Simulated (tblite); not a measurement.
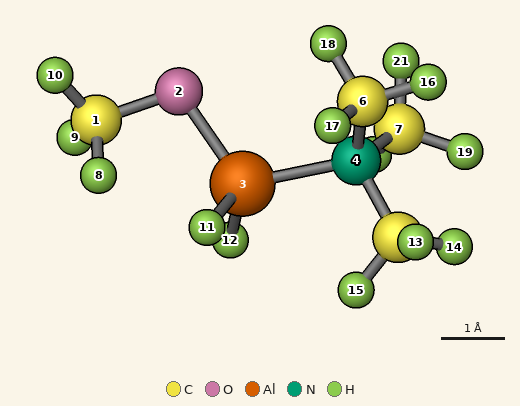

Fig. 1: The structure as given in the input (ball-and-stick view, seen at a tilt; atoms are numbered from 1 in the order of the input). Sticks mark near contacts.

## Geometry relaxation, with input and output: C₄H₁₄AlNO (part 1 of 4)

C₄H₁₄AlNO, SMILES C[O][AlH2-][N+](C)(C)C, computed with GFN2-xTB geometry optimisation, gas phase (tblite 0.8.0).

It belongs to a series of runs on one base structure; here: H on Al replaced by OCH3.

### The program's output
```
step      E/eV     max force
  0    -647.72195    3.252
  1    -648.02711    1.888
  2    -648.19083    0.716
  3    -648.23097    0.600
  4    -648.30195    0.591
  5    -648.32350    0.576
  6    -648.36054    0.498
  7    -648.39221    0.637
  8    -648.42833    0.603
  9    -648.45539    0.394
 10    -648.47557    0.361
 11    -648.49176    0.383
 12    -648.50905    0.344
 13    -648.52507    0.286
 14    -648.53816    0.317
 15    -648.55272    0.319
 16    -648.57254    0.348
 17    -648.59762    0.498
 18    -648.62460    0.528
 19    -648.65043    0.437
 20    -648.67721    0.380
 21    -648.70862    0.447
 22    -648.74653    0.493
 23    -648.78641    0.572
 24    -648.81989    0.556
 25    -648.77734    1.196
 26    -648.86985    0.444
 27    -648.89055    0.365
 28    -648.94237    0.492
 29    -648.96452    0.400
 30    -648.98821    0.580
 31    -649.00468    0.295
 32    -649.01627    0.219
 33    -649.02923    0.195
 34    -649.03600    0.176
 35    -649.04014    0.155
 36    -649.04313    0.130
 37    -649.04656    0.112
 38    -649.05111    0.151
 39    -649.05654    0.174
 40    -649.06222    0.173
 41    -649.06824    0.156
 42    -649.07485    0.169
 43    -649.08186    0.187
 44    -649.08903    0.181
 45    -649.09568    0.201
 46    -649.10190    0.195
 47    -649.10826    0.191
 48    -649.11464    0.152
 49    -649.11970    0.172
 50    -649.12524    0.217
 51    -649.13066    0.225
 52    -649.13861    0.245
 53    -649.14472    0.225
 54    -649.15441    0.283
 55    -649.16216    0.249
 56    -649.16976    0.178
 57    -649.17494    0.142
 58    -649.17664    0.220
 59    -649.18032    0.128
 60    -649.18221    0.093
 61    -649.18512    0.084
 62    -649.18647    0.106
 63    -649.18898    0.108
 64    -649.19123    0.112
 65    -649.19358    0.107
 66    -649.19575    0.150
 67    -649.19804    0.104
 68    -649.20097    0.116
 69    -649.20453    0.109
 70    -649.20768    0.122
 71    -649.21012    0.124
 72    -649.21235    0.098
 73    -649.21406    0.072
 74    -649.21503    0.062
 75    -649.21553    0.052
 76    -649.21603    0.057
 77    -649.21656    0.059
 78    -649.21724    0.064
 79    -649.21802    0.078
 80    -649.21883    0.063
 81    -649.21954    0.056
 82    -649.22007    0.045
 83    -649.22046    0.046
 84    -649.22078    0.032
 85    -649.22100    0.026
 86    -649.22114    0.022
 87    -649.22124    0.024
 88    -649.22136    0.026
 89    -649.22154    0.030
 90    -649.22179    0.037
 91    -649.22206    0.032
 92    -649.22227    0.028
 93    -649.22245    0.029
 94    -649.22262    0.031
 95    -649.22281    0.030
 96    -649.22295    0.023
 97    -649.22304    0.017
 98    -649.22311    0.019
 99    -649.22319    0.025
100    -649.22332    0.028
101    -649.22348    0.026
102    -649.22363    0.027
103    -649.22375    0.025
104    -649.22385    0.020
105    -649.22394    0.020
106    -649.22401    0.018
107    -649.22406    0.019
108    -649.22410    0.018
109    -649.22415    0.017
110    -649.22423    0.025
111    -649.22437    0.032
112    -649.22455    0.032
113    -649.22475    0.034
114    -649.22489    0.025
115    -649.22494    0.013
116    -649.22497    0.011
117    -649.22499    0.009
```

### Trajectory as extended XYZ (Å, eV, eV/Å), 39 of the 118 frames kept, from step=0 to step=117
```
21
Properties=species:S:1:pos:R:3:forces:R:3 step=0 energy=-647.72195
C     3.2687   -0.5834   -0.0831   -0.6330   0.7790   0.2630
O     1.9537   -1.0783    0.0789   -0.7960   1.0530  -0.1640
Al    0.8702    0.3388   -0.3079    3.1450  -0.7650  -0.3180
N    -0.9437    0.0764    0.1811   -1.4230  -0.3120   0.7070
C    -1.6629    1.3203   -0.0250    0.1220   1.4370  -0.4530
C    -0.9994   -0.3089    1.5904    0.0770  -0.7030   0.8860
C    -1.6272   -0.9087   -0.6410   -0.9350  -0.4930  -0.5160
H     3.2006    0.5161    0.1599    0.5860  -0.6740  -0.7140
H     3.5926   -0.7615   -1.1294    0.1090   0.2050   0.7950
H     3.9645   -0.9960    0.6690   -0.3310  -0.2480  -0.4680
H     1.4251    1.5613    0.5648   -0.5780  -0.1110   0.0260
H     1.0212    0.6042   -1.8770   -0.5290  -0.0090   0.3320
H    -1.9409    1.8347    0.9083    0.2790  -0.2390  -0.2750
H    -2.5818    1.1650   -0.6139    0.2660   0.3190   0.3230
H    -1.0243    2.0055   -0.6249   -0.2350  -0.2570   0.3690
H    -2.0431   -0.5411    1.9252    0.6130   0.4320  -0.2040
H    -0.5258    0.4618    2.2578   -0.4750  -0.5460  -0.7730
H    -0.4129   -1.2489    1.7322   -0.2090   0.6280  -0.1840
H    -2.6974   -0.5887   -0.7132    0.5030  -0.8050  -0.0330
H    -1.2351   -0.9291   -1.6765    0.1120   0.0540   0.5320
H    -1.6110   -1.9225   -0.2213    0.3310   0.2540  -0.1300
21
Properties=species:S:1:pos:R:3:forces:R:3 step=3 energy=-648.23097
C     3.2456   -0.5666   -0.0726   -0.0040  -0.0760   0.0520
O     1.9252   -1.0368    0.0767    0.1640  -0.2310   0.1920
Al    0.9918    0.3153   -0.3235   -0.2100   0.4410  -0.1360
N    -0.9881    0.0684    0.1991    0.1900   0.0110  -0.1870
C    -1.6604    1.3536   -0.0323    0.1030  -0.1510   0.0830
C    -1.0064   -0.3293    1.6077   -0.1070   0.0190  -0.3000
C    -1.6536   -0.9232   -0.6486    0.0700   0.0320   0.1460
H     3.2351    0.5041    0.1239    0.3740   0.2730  -0.2430
H     3.5982   -0.7500   -1.0885    0.0820   0.0180   0.0750
H     3.9404   -1.0117    0.6448   -0.2200  -0.2730  -0.0020
H     1.3936    1.5550    0.5675   -0.2670  -0.0390   0.0660
H     0.9928    0.6032   -1.8603   -0.2380  -0.0090   0.0520
H    -1.9271    1.8324    0.9025    0.1300   0.1520   0.1190
H    -2.5744    1.1885   -0.6009   -0.0890   0.2990   0.0200
H    -1.0199    2.0060   -0.6167    0.2110   0.0860   0.0130
H    -2.0268   -0.5234    1.9273   -0.2300   0.0230   0.2500
H    -0.5456    0.4417    2.2244   -0.0360   0.0670  -0.1150
H    -0.4138   -1.2328    1.7248    0.0870  -0.1000  -0.0570
H    -2.6977   -0.6330   -0.7207   -0.3700  -0.4510  -0.1420
H    -1.2256   -0.9253   -1.6536    0.1400   0.0590   0.1050
H    -1.5921   -1.9191   -0.2266    0.2210  -0.1510   0.0100
21
Properties=species:S:1:pos:R:3:forces:R:3 step=6 energy=-648.36054
C     3.2419   -0.5624   -0.0633    0.1780  -0.0720  -0.0670
O     1.9237   -1.0297    0.0995    0.0000   0.4800  -0.1210
Al    1.0085    0.3511   -0.3372   -0.3930  -0.2400   0.1890
N    -0.9929    0.0638    0.1843   -0.3080  -0.0510   0.1160
C    -1.6458    1.3619   -0.0278    0.0070   0.0660  -0.0080
C    -1.0238   -0.3376    1.5877    0.0110   0.0610   0.1000
C    -1.6631   -0.9365   -0.6432    0.0510  -0.0930  -0.0960
H     3.3086    0.5304    0.0742    0.0470  -0.1880   0.1170
H     3.6142   -0.7498   -1.0699   -0.0310  -0.1900  -0.1230
H     3.9012   -1.0637    0.6451    0.0060   0.0270   0.1290
H     1.3359    1.5544    0.5837   -0.0930   0.1750   0.1080
H     0.9392    0.6052   -1.8562   -0.1290   0.0700  -0.1470
H    -1.8929    1.8512    0.9140    0.1790  -0.0090  -0.0060
H    -2.5777    1.2475   -0.5877    0.0670   0.0780   0.0370
H    -0.9872    2.0133   -0.6049    0.0800  -0.0470   0.0500
H    -2.0440   -0.5116    1.9582    0.1160  -0.0270  -0.1190
H    -0.5601    0.4430    2.1881    0.0560   0.0760  -0.0010
H    -0.4102   -1.2345    1.7086   -0.1520   0.0370  -0.0550
H    -2.7388   -0.7291   -0.7420    0.1810  -0.1470   0.0570
H    -1.2017   -0.9147   -1.6290   -0.0280  -0.0220  -0.1540
H    -1.5441   -1.9354   -0.2280    0.1540   0.0140  -0.0050
21
Properties=species:S:1:pos:R:3:forces:R:3 step=9 energy=-648.45539
C     3.2718   -0.5665   -0.0674   -0.0540  -0.1590  -0.0140
O     1.9248   -0.9551    0.1024    0.0660   0.3290  -0.2060
Al    0.9300    0.3601   -0.3176    0.1360   0.1140  -0.1440
N    -1.0312    0.0551    0.1807   -0.1100   0.0280   0.0820
C    -1.6322    1.3781   -0.0240   -0.0340  -0.0770   0.0210
C    -1.0388   -0.3326    1.5853   -0.0210   0.0480  -0.0290
C    -1.6618   -0.9651   -0.6550    0.1800   0.0520   0.0490
H     3.3858    0.5239    0.0529    0.0600  -0.2660   0.1580
H     3.6254   -0.7877   -1.0832   -0.0690  -0.1850   0.2280
H     3.8727   -1.1092    0.6746    0.0360   0.2260  -0.1920
H     1.2663    1.5835    0.6160   -0.1570   0.0100  -0.0620
H     0.8673    0.6194   -1.8775   -0.1720   0.0180   0.2500
H    -1.8303    1.8693    0.9260    0.0440  -0.0080   0.0360
H    -2.5717    1.3156   -0.5711   -0.0360  -0.0260  -0.0410
H    -0.9420    2.0090   -0.5855    0.0580  -0.0750  -0.0810
H    -2.0477   -0.5084    1.9705   -0.0380  -0.0030  -0.0210
H    -0.5606    0.4608    2.1583    0.0560  -0.0340   0.0590
H    -0.4324   -1.2332    1.6851   -0.0340  -0.0110   0.0800
H    -2.7467   -0.8422   -0.7520    0.1020   0.0880   0.0560
H    -1.1861   -0.9085   -1.6342   -0.1250  -0.0570  -0.1480
H    -1.4715   -1.9495   -0.2303    0.1120  -0.0120  -0.0790
21
Properties=species:S:1:pos:R:3:forces:R:3 step=12 energy=-648.50905
C     3.2868   -0.5828   -0.0712   -0.0090   0.0740   0.0400
O     1.9270   -0.8669    0.0783   -0.1300  -0.2180  -0.0140
Al    0.8888    0.3901   -0.3218    0.0370   0.2980  -0.0100
N    -1.0616    0.0530    0.1849    0.3310   0.0080  -0.0950
C    -1.6272    1.3853   -0.0208    0.0020   0.0180  -0.0360
C    -1.0527   -0.3263    1.5852   -0.0180  -0.0700   0.0400
C    -1.6436   -0.9806   -0.6608   -0.0410   0.0070  -0.0290
H     3.4537    0.4877    0.0588    0.1630   0.1190   0.0090
H     3.6278   -0.8444   -1.0698    0.0830  -0.1520  -0.0800
H     3.8630   -1.1193    0.6774    0.1230  -0.1700   0.1030
H     1.1927    1.6072    0.6293   -0.1240   0.0600  -0.0810
H     0.7891    0.6340   -1.8602   -0.1730   0.0850   0.0360
H    -1.7804    1.8802    0.9371   -0.0660  -0.0140  -0.0570
H    -2.5719    1.3603   -0.5637   -0.0170  -0.0570   0.0140
H    -0.9061    1.9908   -0.5820   -0.1100  -0.1140  -0.0770
H    -2.0566   -0.5053    1.9781   -0.0840   0.0510   0.0620
H    -0.5544    0.4668    2.1453   -0.0290  -0.0980   0.0590
H    -0.4538   -1.2325    1.6803    0.0050  -0.0140   0.1000
H    -2.7345   -0.9106   -0.7499    0.0570   0.1080   0.0770
H    -1.1931   -0.9105   -1.6556   -0.0790   0.0340   0.0290
H    -1.4020   -1.9594   -0.2444    0.0790   0.0440  -0.0910
21
Properties=species:S:1:pos:R:3:forces:R:3 step=15 energy=-648.55272
C     3.2992   -0.5962   -0.0689    0.1440  -0.0850   0.0110
O     1.9184   -0.8074    0.0499    0.1620   0.0370   0.0390
Al    0.8709    0.4540   -0.3277    0.0640  -0.2000   0.1190
N    -1.0511    0.0506    0.1815   -0.0880  -0.0600   0.0940
C    -1.6218    1.3866   -0.0223    0.0470  -0.1220  -0.0190
C    -1.0674   -0.3295    1.5869    0.0390  -0.0280  -0.0030
C    -1.6249   -0.9896   -0.6665    0.0440   0.0550   0.0130
H     3.5391    0.4649    0.0641    0.0270  -0.0420  -0.1440
H     3.6394   -0.9169   -1.0569    0.0390   0.0630   0.0370
H     3.8648   -1.1488    0.6872   -0.1840  -0.1610   0.0780
H     1.1062    1.6434    0.6297    0.0200   0.2990   0.0670
H     0.6881    0.6633   -1.8393   -0.1070   0.1780  -0.2420
H    -1.7468    1.8872    0.9374   -0.0690  -0.0260  -0.1010
H    -2.5743    1.3878   -0.5546    0.0290  -0.1760   0.0600
H    -0.8904    1.9605   -0.5960   -0.1180   0.0660  -0.1380
H    -2.0752   -0.4928    1.9906    0.0650   0.0730  -0.1060
H    -0.5542    0.4552    2.1446   -0.0650  -0.0440   0.0770
H    -0.4728   -1.2361    1.6941   -0.0450  -0.0740   0.0620
H    -2.7161   -0.9516   -0.7328   -0.0240   0.0860   0.1480
H    -1.2127   -0.9062   -1.6737    0.0220   0.1360  -0.0090
H    -1.3273   -1.9614   -0.2729   -0.0020   0.0240  -0.0440
21
Properties=species:S:1:pos:R:3:forces:R:3 step=18 energy=-648.62460
C     3.3384   -0.6269   -0.0613    0.0270  -0.1850  -0.0180
O     1.9363   -0.7526    0.0174    0.2910   0.4390   0.0350
Al    0.8710    0.5154   -0.3188   -0.0160  -0.1320  -0.2060
N    -1.0184    0.0401    0.1909   -0.1700   0.0430   0.0920
C    -1.6111    1.3608   -0.0325   -0.0620  -0.0110   0.0020
C    -1.0738   -0.3436    1.5958    0.0300   0.0570   0.0170
C    -1.5943   -0.9822   -0.6711    0.0230   0.0040   0.0690
H     3.6416    0.4278    0.0527   -0.0200  -0.3470  -0.1230
H     3.6666   -1.0010   -1.0391    0.0810   0.1550   0.1440
H     3.8478   -1.2160    0.7187   -0.3010   0.0700  -0.0750
H     1.0130    1.7508    0.6276    0.1390   0.0500  -0.0170
H     0.5468    0.7422   -1.8509    0.1560   0.0520   0.1440
H    -1.7390    1.8845    0.9096    0.0840   0.0490   0.0400
H    -2.5762    1.3539   -0.5358   -0.0950  -0.3300  -0.0140
H    -0.9175    1.9259   -0.6553   -0.0150   0.1040  -0.0560
H    -2.0920   -0.4617    1.9817   -0.0250  -0.0550  -0.1390
H    -0.5656    0.4226    2.1772    0.0440   0.1190   0.0300
H    -0.5037   -1.2599    1.7391   -0.0920  -0.1150  -0.0640
H    -2.6858   -0.9426   -0.6673   -0.0770  -0.1050   0.0830
H    -1.2459   -0.8683   -1.6989    0.0680   0.2350   0.0560
H    -1.2471   -1.9525   -0.3254   -0.0690  -0.0960  -0.0020
21
Properties=species:S:1:pos:R:3:forces:R:3 step=22 energy=-648.74653
C     3.3968   -0.6955   -0.0572   -0.0930   0.2510  -0.0360
O     2.0126   -0.5244   -0.0291   -0.0620   0.0230  -0.2020
Al    0.8307    0.6033   -0.3446    0.0370   0.4700   0.1430
N    -1.0132    0.0339    0.2144    0.2600   0.0040  -0.0720
C    -1.6153    1.3424   -0.0436   -0.0840  -0.0630   0.0520
C    -1.0887   -0.3478    1.6158   -0.0960  -0.0140  -0.0420
C    -1.5583   -0.9893   -0.6654   -0.0540   0.0590   0.0350
H     3.8352    0.2936    0.0098    0.4310   0.1410   0.1930
H     3.7313   -1.1155   -1.0013   -0.0850  -0.2870  -0.1760
H     3.7465   -1.3157    0.7656   -0.0580  -0.1130   0.1350
H     0.8930    1.8932    0.6201    0.1450  -0.3140  -0.2190
H     0.3793    0.8586   -1.8321    0.3540  -0.0870  -0.0670
H    -1.6758    1.9034    0.8852   -0.1020   0.0250  -0.0770
H    -2.6012    1.2602   -0.5021   -0.0560  -0.0250   0.1210
H    -0.9483    1.8910   -0.7262   -0.2970  -0.1030   0.1170
H    -2.1275   -0.4350    1.9478   -0.0510   0.0030   0.0870
H    -0.5692    0.4108    2.2076   -0.0450  -0.1210  -0.0540
H    -0.5833   -1.3068    1.7665   -0.0400   0.1640  -0.0680
H    -2.6528   -1.0251   -0.5722    0.1020  -0.1440  -0.0900
H    -1.2742   -0.7586   -1.7016   -0.1170  -0.0100   0.2760
H    -1.1265   -1.9597   -0.4031   -0.0900   0.1420  -0.0540
21
Properties=species:S:1:pos:R:3:forces:R:3 step=25 energy=-648.77734
C     3.4007   -0.7057   -0.0616    1.0600  -0.5390  -0.1290
O     2.0847   -0.3797   -0.0963   -1.0680   0.2280  -0.2050
Al    0.8736    0.7166   -0.3689    0.0480  -0.6740   0.0430
N    -0.9554    0.0442    0.2303   -0.5930   0.0030   0.1980
C    -1.6582    1.3055   -0.0418    0.0940  -0.2110  -0.0170
C    -1.1005   -0.3476    1.6252    0.0030   0.0530  -0.0410
C    -1.5475   -0.9619   -0.6345    0.2200   0.1620   0.1090
H     3.9747    0.1982    0.0256    0.5760   0.5170   0.1910
H     3.7511   -1.1873   -0.9869   -0.2620  -0.1550   0.0730
H     3.6489   -1.3504    0.7866   -0.0860  -0.1480   0.0550
H     0.9357    1.8989    0.5449    0.0500   0.7170   0.5070
H     0.4439    0.9051   -1.8100    0.0300   0.0610  -0.6740
H    -1.7005    1.9125    0.8512   -0.2420   0.0270   0.1570
H    -2.6446    1.0963   -0.4670    0.0080   0.3120   0.3100
H    -1.0702    1.8686   -0.7663   -0.0440  -0.0040  -0.1730
H    -2.1572   -0.4290    1.9142    0.1130   0.1440   0.0290
H    -0.5752    0.3828    2.2420   -0.1090  -0.0380   0.0440
H    -0.6344   -1.3180    1.7747    0.1170  -0.0550  -0.0050
H    -2.6197   -1.0306   -0.5150   -0.4840   0.0550   0.1220
H    -1.3158   -0.6639   -1.6355    0.0950   0.0220  -0.7580
H    -1.1428   -1.9376   -0.4568    0.4750  -0.4790   0.1640
```

The GFN2-xTB geometry optimisation behind this (21 atoms in its input) took 1.5 s of wall time on one thread of Arm Neoverse N1, with a peak memory of 0.18 GiB. The host was shared with other jobs.
